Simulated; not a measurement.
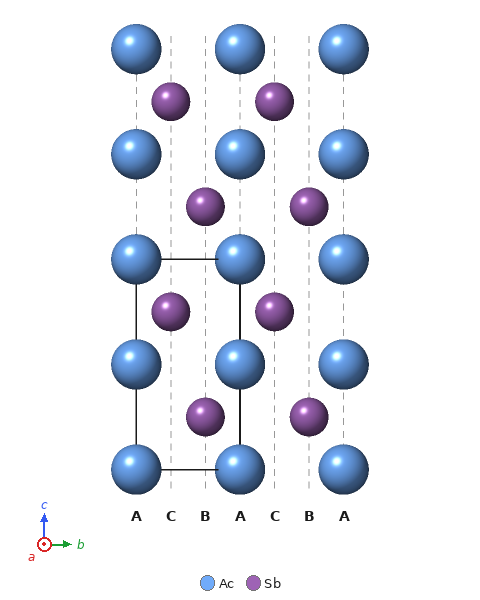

Projection along an edge of the hexagonal mesh, stacking direction c upwards. The dashed lines mark the three columns A (0, 0), B (1/3, 2/3) and C (2/3, 1/3). The sequence starts with the first layer at or above the cell's origin.

AcSb: the end point of a relaxation at fixed volume with DFT PBE, scalar-relativistic, plane waves, PAW; the starting structure was generated, so it need not be a known form of this composition.

### Read off the stacking sequence over one period.

Ac(A) – Sb(B) – Ac(A) – Sb(C) (four layers in 8.32 Å).

### How are the Sb layers alone stacked?

Sb layers alone: BC, the hexagonal close-packed type.

### Which positions between or in the Sb layers do the other atoms fill?

Ac: two octahedral sites (per hexagonal cell).

Heights of the layers:

```json
{"layer": "1", "atoms (column)": "Ac(A)", "height (Å)": "0.00", "to next (Å)": "2.08"}
{"layer": "2", "atoms (column)": "Sb(B)", "height (Å)": "2.08", "to next (Å)": "2.08"}
{"layer": "3", "atoms (column)": "Ac(A)", "height (Å)": "4.16", "to next (Å)": "2.08"}
{"layer": "4", "atoms (column)": "Sb(C)", "height (Å)": "6.24", "to next (Å)": "2.08"}
```

Time and hardware: the PBE fixed-volume relaxation behind this (4 atoms in its input) took 52 s of wall time on 2 threads (processor not recorded). The program was a development build.
